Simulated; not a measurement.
# A Zn vacancy in rutile ZnF2, 71 atoms, charge −2

Wanted: path and barrier of the jump (PBEsol and HSE06).

All numbers are computed with an electronic-structure code (PAW, plane waves).

## 1. The starting cell

71 atoms (23 Zn, 48 F); a = 9.434 Å, b = 9.434 Å, c = 9.386 Å, α = 90.00°, β = 90.00°, γ = 90.00°. All atoms were shaken off their sites by about 0.02 Å along each axis. Defect site 1: (0.500, 0.500, 0.333).

Plan of the steps: (2) PBEsol relaxation at the single k point (¼, ¼, ¼), on 1 × NVIDIA GB200 with 8 threads of Arm Neoverse-V2; (3) HSE06 single point at the single k point (¼, ¼, ¼), on 1 × NVIDIA GB200 with 8 threads of Arm Neoverse-V2; (4) PBEsol band at the single k point (¼, ¼, ¼), on 1 × NVIDIA GB200 with 8 threads of Arm Neoverse-V2; (5) HSE06 single point at the single k point (¼, ¼, ¼), on 1 × NVIDIA GB200 with 8 threads of Arm Neoverse-V2.

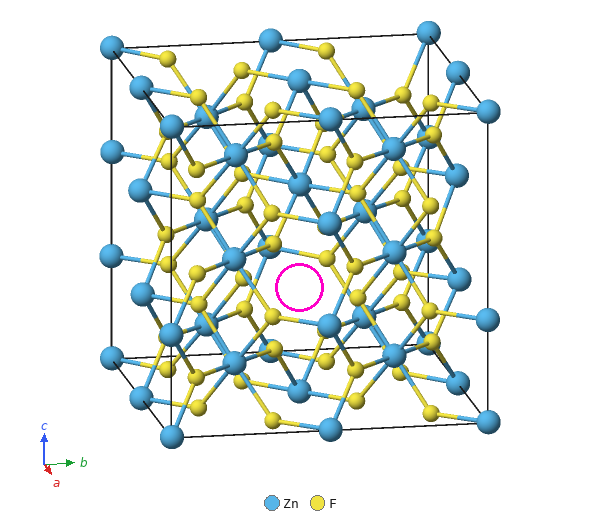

The starting cell, seen slightly off an axis (zinc blue, fluorine yellow). Rings mark the defect. Atoms on faces are repeated.

## 2. PBEsol relaxation in the fixed cell

File in.yaml:

```yaml
crystal:
  lattice:
    - [9.434236, 0.000000, 0.000000]
    - [0.000000, 9.434236, 0.000000]
    - [0.000000, 0.000000, 9.385863]
  atoms:
    - { symbol: Zn, position: [0.000867, 0.001860, 0.002969] }
    - { symbol: Zn, position: [0.002028, 0.999487, 0.332595] }
    - { symbol: Zn, position: [0.004478, 0.002065, 0.668128] }
    - { symbol: Zn, position: [0.997229, 0.503688, 0.001457] }
    - { symbol: Zn, position: [0.001846, 0.499540, 0.337858] }
    - { symbol: Zn, position: [0.999296, 0.500450, 0.665685] }
    - { symbol: Zn, position: [0.499377, 0.000428, 0.000925] }
    - { symbol: Zn, position: [0.503488, 0.003653, 0.335885] }
    - { symbol: Zn, position: [0.499225, 0.996719, 0.669950] }
    - { symbol: Zn, position: [0.496045, 0.500132, 0.998126] }
    - { symbol: Zn, position: [0.502025, 0.500843, 0.666085] }
    - { symbol: Zn, position: [0.249126, 0.253283, 0.162648] }
    - { symbol: Zn, position: [0.250278, 0.251788, 0.501641] }
    - { symbol: Zn, position: [0.253294, 0.252756, 0.832600] }
    - { symbol: Zn, position: [0.250186, 0.750955, 0.163865] }
    - { symbol: Zn, position: [0.249521, 0.753760, 0.503316] }
    - { symbol: Zn, position: [0.248456, 0.749202, 0.832990] }
    - { symbol: Zn, position: [0.746703, 0.247717, 0.164531] }
    - { symbol: Zn, position: [0.748215, 0.246142, 0.500001] }
    - { symbol: Zn, position: [0.752941, 0.250593, 0.836058] }
    - { symbol: Zn, position: [0.748911, 0.751913, 0.164920] }
    - { symbol: Zn, position: [0.749310, 0.752137, 0.497614] }
    - { symbol: Zn, position: [0.750112, 0.750163, 0.831480] }
    - { symbol: F, position: [0.150437, 0.149321, 0.997379] }
    - { symbol: F, position: [0.150245, 0.151870, 0.335550] }
    - { symbol: F, position: [0.154109, 0.153108, 0.668140] }
    - { symbol: F, position: [0.153010, 0.650074, 0.000033] }
    - { symbol: F, position: [0.154665, 0.651971, 0.331747] }
    - { symbol: F, position: [0.152452, 0.654162, 0.666436] }
    - { symbol: F, position: [0.653497, 0.151583, 0.001611] }
    - { symbol: F, position: [0.651917, 0.153093, 0.334715] }
    - { symbol: F, position: [0.648912, 0.149510, 0.669130] }
    - { symbol: F, position: [0.654764, 0.650756, 0.000035] }
    - { symbol: F, position: [0.653498, 0.654890, 0.332014] }
    - { symbol: F, position: [0.652349, 0.654690, 0.667670] }
    - { symbol: F, position: [0.342457, 0.347602, 0.000046] }
    - { symbol: F, position: [0.351333, 0.350316, 0.333389] }
    - { symbol: F, position: [0.346901, 0.347935, 0.669567] }
    - { symbol: F, position: [0.348593, 0.847252, 0.004908] }
    - { symbol: F, position: [0.352555, 0.849716, 0.329376] }
    - { symbol: F, position: [0.344663, 0.850255, 0.664030] }
    - { symbol: F, position: [0.844774, 0.350300, 0.999329] }
    - { symbol: F, position: [0.850904, 0.349210, 0.335965] }
    - { symbol: F, position: [0.844527, 0.347528, 0.667570] }
    - { symbol: F, position: [0.848706, 0.849372, 0.999432] }
    - { symbol: F, position: [0.851249, 0.845168, 0.330824] }
    - { symbol: F, position: [0.844957, 0.848512, 0.667080] }
    - { symbol: F, position: [0.094990, 0.402114, 0.165453] }
    - { symbol: F, position: [0.097451, 0.404194, 0.501584] }
    - { symbol: F, position: [0.101643, 0.401451, 0.834657] }
    - { symbol: F, position: [0.099202, 0.898004, 0.164231] }
    - { symbol: F, position: [0.099268, 0.900606, 0.499110] }
    - { symbol: F, position: [0.100158, 0.901674, 0.832569] }
    - { symbol: F, position: [0.596634, 0.402281, 0.164376] }
    - { symbol: F, position: [0.595374, 0.399054, 0.503168] }
    - { symbol: F, position: [0.597653, 0.400429, 0.831238] }
    - { symbol: F, position: [0.596071, 0.899875, 0.163736] }
    - { symbol: F, position: [0.602469, 0.904775, 0.499569] }
    - { symbol: F, position: [0.599408, 0.903816, 0.831021] }
    - { symbol: F, position: [0.396322, 0.099400, 0.167009] }
    - { symbol: F, position: [0.399346, 0.096940, 0.497808] }
    - { symbol: F, position: [0.403731, 0.100114, 0.831255] }
    - { symbol: F, position: [0.403673, 0.599392, 0.165913] }
    - { symbol: F, position: [0.401156, 0.600748, 0.500274] }
    - { symbol: F, position: [0.403768, 0.593422, 0.832590] }
    - { symbol: F, position: [0.902851, 0.096952, 0.165772] }
    - { symbol: F, position: [0.903256, 0.100114, 0.499474] }
    - { symbol: F, position: [0.902695, 0.098192, 0.834863] }
    - { symbol: F, position: [0.903724, 0.600493, 0.165634] }
    - { symbol: F, position: [0.902071, 0.598622, 0.498542] }
    - { symbol: F, position: [0.903845, 0.597827, 0.836825] }
  symmetry: { detect: false }
kpoints:
  mp_grid: { grid: [1, 1, 1], shift: [0.25, 0.25, 0.25] }
hamiltonian:
  xc: pbesol
total_charge: -2
scf:
  occupations: { method: fermi_dirac, width: 0.01 }
relax:
  f_tol: 0.03
  max_steps: 80
  escape_saddle: false
  adjacent_minimum: "off"
output:
  forces: true
  eigenvalues: true
  populations: true
  charged_corrections: { epsilon: 9 }
```

Launch:

```console
$ dft run in.yaml --threads 8 --pin off --max-ram 118750MiB --runs-dir r --events-out ev --progress --plain --backend cuda --devices 0, --max-vram 170GiB
```

From the report of the run (the log itself wasn't saved):

| item | value |
| --- | --- |
| plane waves | 16327 |
| k points | 1 |
| bands | 378 |
| electrons | 614 |
| SCF iterations of the last step | 8 |
| free energy (eV) | -113898.8556 |
| E at zero smearing (eV) | -113898.8556 |
| Fermi energy (eV) | 5.518 |
| largest force (eV/Å) | 0.017 on atom 15 |
| monopole term (eV) | 0.964 |

It took 3.4 s on 1 × NVIDIA GB200 with 8 threads of Arm Neoverse-V2, shared host; peak host memory 1.8 GiB.

Recorded steps of the relaxation:

| accepted step | energy change (eV) | largest force component (eV/Å) | SCF cycles |
| --- | --- | --- | --- |
| 1 | 0.000 | 2.232 | 8 |
| 2 | -1.230 | 1.404 | 6 |
| 3 | -1.859 | 0.073 | 7 |
| 4 | -1.867 | 0.011 | 8 |

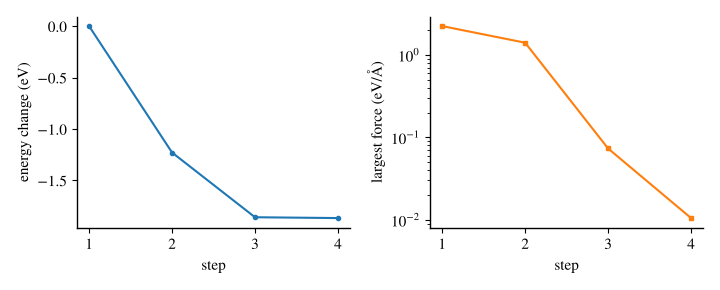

Energy and largest force component along the relaxation.

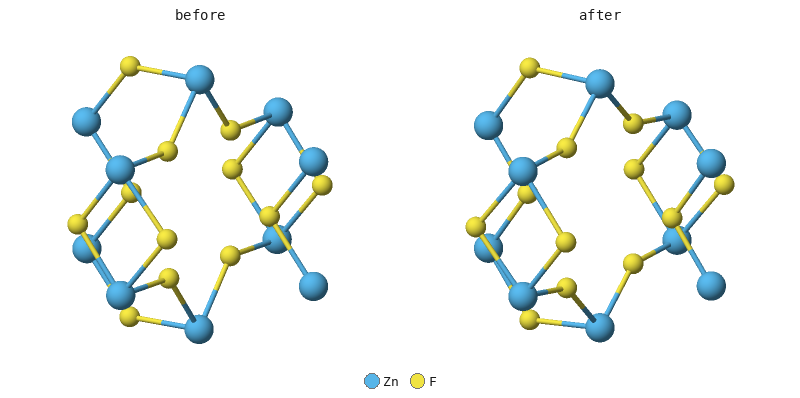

The atoms within about 4 Å of the defect, before and after.

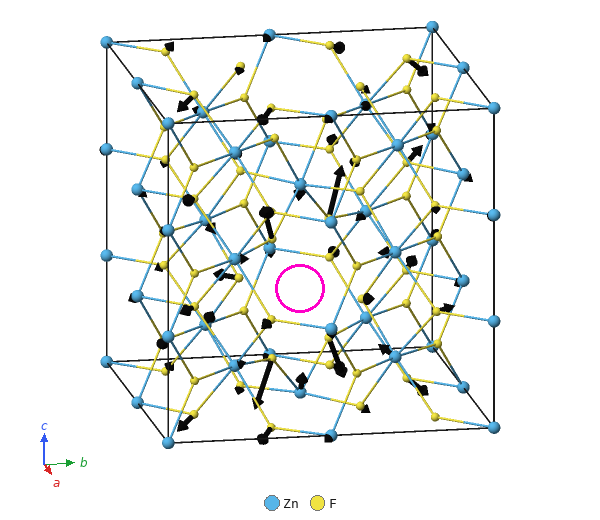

The relaxed cell; black arrows show the larger shifts of the atoms, drawn 8 times longer.

Neighbours of the vacant site, before and after:

| atom | before (Å) | after (Å) | own shift (Å) |
| --- | --- | --- | --- |
| F37 | 1.990 | 2.115 | 0.126 |
| F34 | 2.057 | 2.122 | 0.066 |
| F55 | 2.063 | 2.260 | 0.201 |
| F54 | 2.048 | 2.261 | 0.213 |
| F64 | 2.056 | 2.262 | 0.211 |
| F63 | 2.043 | 2.263 | 0.222 |
| Zn11 | 3.123 | 3.055 | 0.071 |
| Zn10 | 3.146 | 3.056 | 0.098 |

Top filled level 3.572 eV, lowest empty level 7.463 eV: 3.89 eV apart at the single k point (¼, ¼, ¼).

(Continued in part 2 of 4.)
